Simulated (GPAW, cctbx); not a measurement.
## Bonding in MnBr2 as X-rays see it

Aim: compute the bonding part of the density of MnBr2, find which reflections carry it, and see how it biases an ordinary refinement.

The structure was built from the CdI2 structure type, with a starting volume within about 10 % of a database entry's, and then relaxed; it need not be the stable form. All numbers below are calculated.

## Step 1: Relax the structure

The density hangs on the geometry, so cell and atoms are relaxed first, with the symmetry held. The cutoff is set higher than for the density because stress converges slowly with plane waves.

Settings: GPAW 26.7.0, PBE, 570 eV, 4×4×3 k-points (along the axes of the calculation cell), Fermi–Dirac width 0.05 eV, spin-polarised, BFGS to 0.03 eV/Å.

```text
cell
1.0
     3.961989754    0.000000000    0.000000000
    -1.980994877    3.431183777    0.000000000
     0.000000000    0.000000000    6.348096753
Mn Br
1 2
Direct
0.000000000 0.000000000 0.000000000
0.333333333 0.666666667 0.250000000
0.666666667 0.333333333 0.750000000
```

```console
$ OMP_NUM_THREADS=1 gpaw python run.py > gpaw.log
```

```text
BFGS:    0      -15.133637        0.648100
BFGS:    1      -15.152201        0.574506
BFGS:    2      -15.206248        0.212566
BFGS:    3      -15.207516        0.144985
...
BFGS:   11      -15.235327        0.087507
BFGS:   12      -15.237081        0.061464
BFGS:   13      -15.237654        0.017859
cell  3.8986 3.8986 7.2045  90.00 90.00 120.00
volume 94.834 A^3, largest force 0.016 eV/A, largest stress 0.07 GPa
```

The cell moved far, while the k-mesh and basis were chosen for the start, so the final shape may be somewhat biased.

After 13 steps the volume has changed by +9.9 % and the energy by -0.104 eV; the largest stress left is 0.07 GPa. It took 5.8 min on 1 core of Intel(R) Xeon(R) Processor @ 2.80GHz (Skylake/Cascade Lake) (shared host), peak memory 0.28 GiB.

Relaxed structure: P-3m1 (no. 164), a = 3.8986 Å, b = 3.8986 Å, c = 7.2045 Å, α = 90.00°, β = 90.00°, γ = 120.00°.

```
atom  mult.    x    y       z
 Br1      2  1/3  2/3  0.2087
 Mn1      1    0    0       0
```

## Step 2: Density and charge transfer

X-rays see the whole electron density, so the PAW density is rebuilt with its core regions. Subtracting spherical free atoms from the same code cancels the cores and leaves the deformation density Δρ, the part due to bonding.

Settings: PBE, 450 eV, 6×6×3 k-points (along the axes of the calculation cell), Fermi–Dirac width 0.05 eV, spin-polarised; primitive cell of 3 atoms.

```console
$ OMP_NUM_THREADS=1 gpaw python run.py > gpaw.log
```

```text
|iter:   1|       0s |  -15.138113 | -0.08 |       |  +4.0020|
|iter:   2|       3s |  -15.128579 | -1.98 | -1.10 |  +4.0519|
|iter:   3|       7s |  -15.256879 | -2.16 | -1.13 |  +4.7129|
...
|iter:   8|      23s |  -15.240763c| -6.08 | -3.41 |  +5.0002|
|iter:   9|      27s |  -15.240764c| -6.97 | -4.09c|  +5.0000|
|iter:  10|      29s |  -15.240764c| -7.57c| -4.65c|  +5.0000|
```

```text
grid (40, 40, 72)  electrons 95.000  moved by bonding 0.510 e
deformation density beyond 0.5 A of the nuclei: max 0.225, min -0.060 e/A^3
atom        x       y       z   Voronoi charge  moment
Br1    0.3333  0.6667  0.2087     -0.104       0.09
Br2    0.6667  0.3333  0.7913     -0.104       0.09
Mn3    0.0000  0.0000  0.0000      0.208       4.33
mean inner potential of superposed free atoms 10.764 V
total magnetic moment 5.000 muB
```

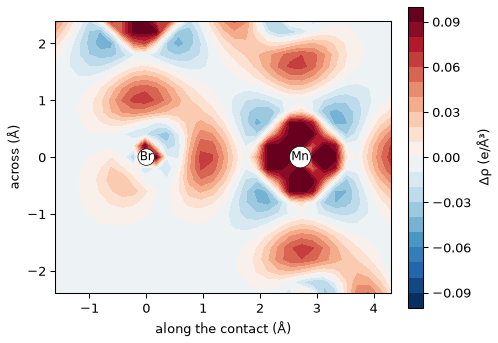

Deformation density in a plane through the shortest contact of the Br atom at the origin; red gains electrons, blue loses them.

Br gains most (-0.10 e) and Mn loses most (+0.21 e), as electronegativity suggests. Such charges fall far short of formal ones, since overlapping free atoms already put density on their neighbours. Along the shortest contact from the Br atom at the map's origin, Br–Mn at 2.71 Å, Δρ is +0.04 e/Å³ at the midpoint; the highest value on the line, +0.23, lies at the edge of the range, 0.5 Å from Mn, and is an atomic rather than a bond feature: little piles up between the atoms. Point values carry grid noise of about 0.01 e/Å³. The cell's moment is 5.00 μB; the largest inside an atomic sphere is 4.33 μB. The run needed 10 iterations, 39 s.

## Step 3: From the density to structure factors

The Fourier components of Δρ, added to those of the free atoms, give the static X-ray structure factors; the Mott–Bethe relation turns them into the Fourier components V of the potential that fast electrons feel.

```text
static structure factors of the conventional cell: F in electrons, V (Mott-Bethe) in volts
   h  k  l      d  |F| table  |F| free   |F| DFT   change   |V| free  |V| DFT  change %
   0  0  1  7.2045    40.974    41.002    41.023    0.021     4.896    4.842     -1.1
   0  0  2  3.6023    32.045    32.059    32.102    0.044     2.341    2.313     -1.2
   1  0  0  3.3763     9.357     9.383     9.439    0.056     0.340    0.309     -9.1
   1  0  1  3.0572    36.559    36.627    36.752    0.125     2.685    2.628     -2.1
   1  0 -1  3.0572    62.009    61.993    62.153    0.160     5.703    5.631     -1.3
   1  0  2  2.4634    19.185    19.100    19.092   -0.008     1.830    1.833      0.1
   1  0 -2  2.4634    66.604    66.554    66.740    0.186     5.543    5.488     -1.0
   0  0  3  2.4015    19.697    19.812    19.853    0.041     1.205    1.194     -0.9
   1  0  3  1.9570    66.448    66.363    66.383    0.021     4.883    4.880     -0.1
   1  0 -3  1.9570     3.659     3.564     3.724    0.160     0.523    0.494     -5.6
   1  1  0  1.9493    67.979    67.894    67.921    0.027     4.978    4.973     -0.1
   1  1  1  1.8816    29.722    29.633    29.682    0.049     2.279    2.271     -0.4
   0  0  4  1.8011    41.541    41.453    41.429   -0.024     3.000    3.004      0.1
   1  1  2  1.7144    25.884    25.938    25.798   -0.140     1.400    1.420      1.4
```

The largest X-ray change is +0.19 e on 1 0 -2, 0.3 % of |F|. For electrons V goes as (Z − F)/g², so a change of F counts against Z − F, which is small at low angle and wherever the atoms' terms cancel: |V| of 100 moves by -9.1 % (0.34 to 0.31 V) against +0.6 % in |F|. The last three rows still change by up to 0.14 e; the table stops while the angles are still low. The tabulated Hartree–Fock atoms differ from the free DFT atoms by up to 0.12 e, so the choice of reference atom matters too.

## Step 4: Which functional?

The same geometry is run with other functionals, to see whether the bonding signal is larger than the spread between approximations. Free atoms are LDA for LDA and PBE otherwise; meta-GGAs and hybrids keep PBE cores. Any other changed setting is in the row's label.

```
   run  ΔF 1 0 -2 (e)  ΔF 1 0 -1 (e)  ΔF 1 0 -3 (e)  q(Br) (e)  moved (e)     time
   PBE         +0.186         +0.160         +0.160     -0.104      0.510     39 s
   LDA         +0.167         +0.134         +0.152     -0.091      0.464     33 s
r2SCAN         +0.220         +0.173         +0.197     -0.141      0.595  2.5 min
```

At the base's settings ΔF(1 0 -2) spans +0.167 to +0.220 e, a spread of 28 % of the PBE value; over the three listed reflections the spread is at most 28 %, so the sign holds and the size hangs on the functional. HSE06 3×3×2 gave no result (timeout). Times are from shared hosts.

## Step 5: What a spherical-atom refinement makes of it

Routine crystallography fits spherical atoms. To see the bias, intensities are simulated from tabulated atoms plus the DFT change ΔF, so that bonding alone can misfit (3202 reflections of the full sphere, merged to the counts below, to 0.5 Å, 1.5 % proportional noise plus counting noise, assumed isotropic U as listed, Δρ smeared by the mean U) and refined with cctbx over different ranges.

| range | data | R1 | GooF | U Br1 (true 0.0077) | U Mn1 (true 0.0087) | largest shift (Å) | Δρ max, min (e/Å³) |
| --- | --- | --- | --- | --- | --- | --- | --- |
| all data | 348 | 0.0040 | 1.02 | 0.0077 | 0.0087 | 0.0000 | 0.19, -0.19 |
| low resolution, d > 0.84 | 85 | 0.0037 | 1.19 | 0.0078 | 0.0087 | 0.0001 | 0.10, -0.14 |
| high order, d < 0.75 | 232 | 0.0044 | 0.95 | 0.0077 | 0.0087 | 0.0001 | 0.13, -0.13 |
| occupancies free, d > 0.7 | 142 | 0.0037 | 1.10 | 0.0077 | 0.0089 | 0.0001 | 0.11, -0.14 |

With all data GooF is 1.02, so at this noise the bonding hardly shows; the top residual peak lies 0.30 Å from Mn and 2.55 Å from Br, on the atom. No U is off by more than 3 s.u. at low resolution. With Br1 held at 1 and the scale free, the other occupancies refine to Mn1 1.005(0.001), on sites that are all full: they absorb part of the misfit, and only ratios to the fixed site mean anything.

## Step 6: Answer

Bonding moves 0.51 e in the primitive cell of MnBr2 and changes the structure factors of the conventional cell in the table above by at most 0.19 e (1 0 -2, 0.3 %), and among reflections above 2 % of the strongest by up to 4.5 % (1 0 -3). The shortest bond, Br–Mn, has Δρ = +0.04 e/Å³ at its midpoint. At the base's settings ΔF(1 0 -2) spans +0.167 to +0.220 e, a spread of 28 % of the PBE value; over the three listed reflections the spread is at most 28 %, so the sign holds and the size hangs on the functional. With all data GooF is 1.02, so at this noise the bonding hardly shows. Limits: static density, frozen cores, no spin–orbit coupling; a ferromagnetic start is the only order tried, and the real ground state may be antiferromagnetic or insulating; no Hubbard U on Mn.

[Outputs are excerpts: Python notices, other lines and further rows are left out; steps that failed or that the build refused (PBEsol, TPSS) are not shown.]

[Logs are printed without paths, hosts, clocks, repeated set-up lines and the standing remarks that a program may print on its own settings, such as how far it seeks lower states.]
